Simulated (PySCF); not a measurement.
## Electronic structure of C7H13N3 (SMILES Cc1cn(C(C)(C)C)nn1) in real space

The calculation's input:

```
{"job": {"kind": "nmr", "xc": "PBE0", "basis": "pcSseg-1"}, "charge": 0, "multiplicity": 1}
C      3.719770    -0.539385    -0.191676
C      2.241057    -0.642881    -0.101649
C      1.285089     0.352162    -0.142288
N      0.107105    -0.298888    -0.017582
C     -1.258678     0.200677     0.009777
C     -1.874974    -0.219739     1.346993
C     -1.275049     1.720289    -0.131281
C     -2.010668    -0.452771    -1.153098
N      0.332308    -1.602611     0.091991
N      1.592075    -1.817631     0.043310
H      4.178164    -0.948283     0.707125
H      4.017794     0.500083    -0.305650
H      4.083075    -1.112744    -1.042786
H      1.376759     1.411368    -0.246756
H     -1.342565     0.246768     2.173395
H     -2.918344     0.079248     1.391703
H     -1.807461    -1.298733     1.456681
H     -2.304445     2.068390    -0.107139
H     -0.833952     2.029817    -1.076383
H     -0.736766     2.194617     0.686527
H     -1.574745    -0.151723    -2.103585
H     -1.944467    -1.534101    -1.068768
H     -3.055834    -0.156944    -1.139678
```

Command:

```sh
OMP_NUM_THREADS=1 python probes_run.py task.json out
```

Geometry: GFN2-xTB.

Method: PBE0/pcSseg-1, SCF density, gas phase, non-relativistic (PySCF).

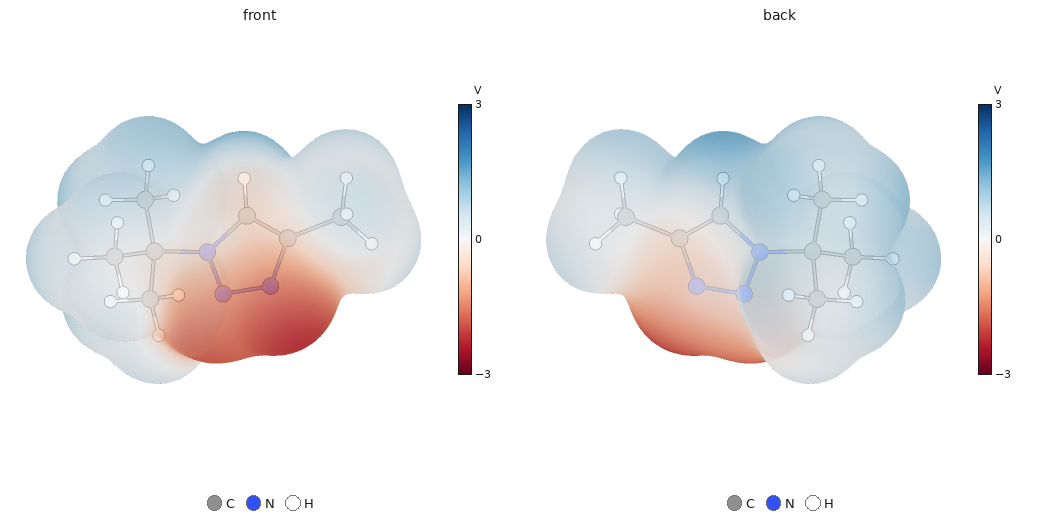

Figure 1. The electrostatic potential painted on the density surface at 0.002 e/bohr³, seen from the front and from behind; the colour scale runs from red (negative) to blue (positive).

**Which sites attract a positive test charge, and which a negative one?**

A positive charge is drawn to the negative regions and a negative charge to the positive ones. The most negative region (about −2.2 V) lies over N10, the most positive (about +1.4 V) over H14. N10 is a likely acceptor of a hydrogen bond.

**What dipole moment does the calculation give?**

Its dipole moment is 4.39 D.

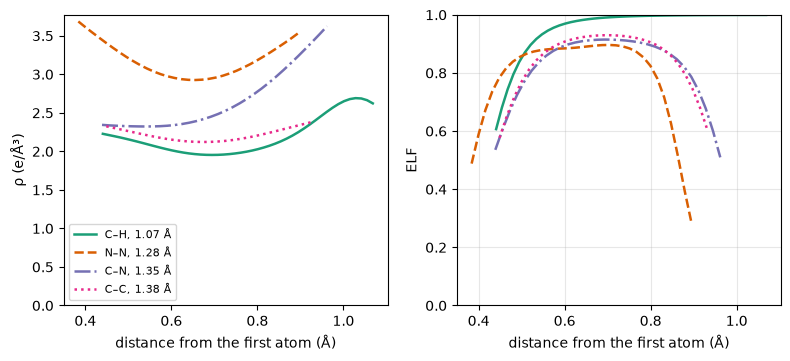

Figure 2. Total electron density and ELF along straight lines between neighbouring atoms. The curves leave out the atomic cores.

**What can be read from the curves?**

C–H (1.07 Å): ρ is about 2.1 e/Å³ halfway; the ELF climbs to about 1 towards the hydrogen, as it does in any bond to H: an ordinary covalent bond to hydrogen.
N–N (1.28 Å): ρ is about 2.9 e/Å³ halfway; the ELF peaks at about 0.90 between the atoms: a covalent bond.
C–N (1.35 Å): the density is about 2.4 e/Å³ at the midpoint; the ELF peaks at about 0.90 between the atoms: localised, covalent bonding.
C–C (1.38 Å): ρ is about 2.1 e/Å³ halfway; the ELF peaks at about 0.95 between the atoms, as expected for a covalent bond.

Timing: the PBE0/pcSseg-1 NMR shielding run behind this (23 atoms in its input) took 47 s (wall time) on one thread of Intel Xeon 6975P-C, with a peak memory of 1.1 GiB. The host was shared, so the time is rough.
